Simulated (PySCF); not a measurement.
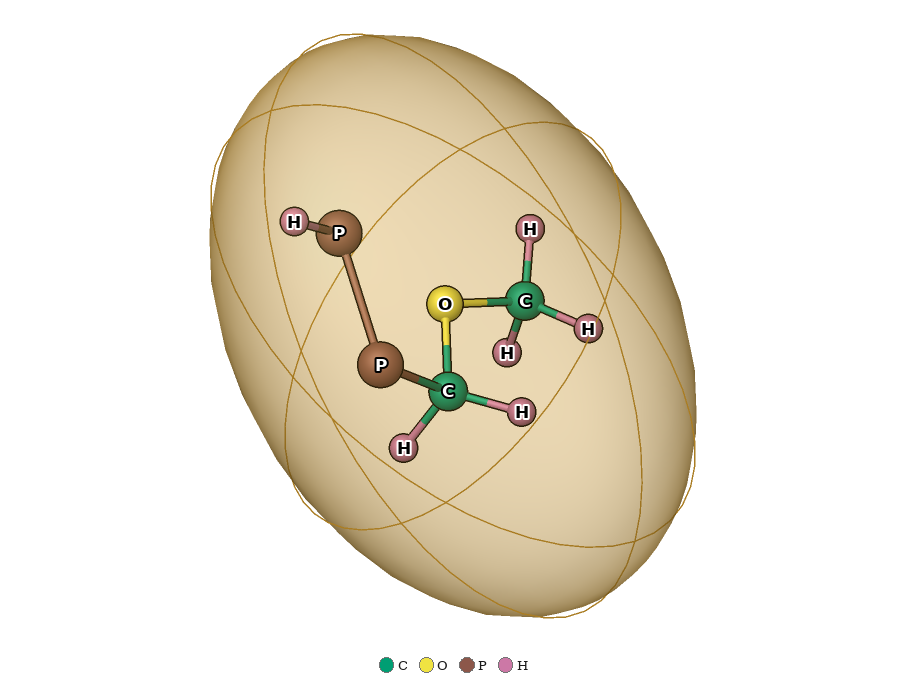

The ellipsoid shows the static dipole polarisability: its half-axes are proportional to the principal values. Geometry: a distorted geometry made from a computed GFN2-xTB structure, not a minimum. Computed with PBE0/def2-SVPD (PySCF 2.14.0).

Question. How large and how anisotropic is the polarisability?

Answer. Principal values 61.6, 86.5, 105.5 bohr³; mean 84.5 bohr³ (12.53 Å³); anisotropy 38.1 bohr³, so the longest axis is 1.71 times the shortest.

The TDDFT PBE0/def2-SVPD run behind this (11 atoms in its input) needed 39 s on one thread (processor not recorded).
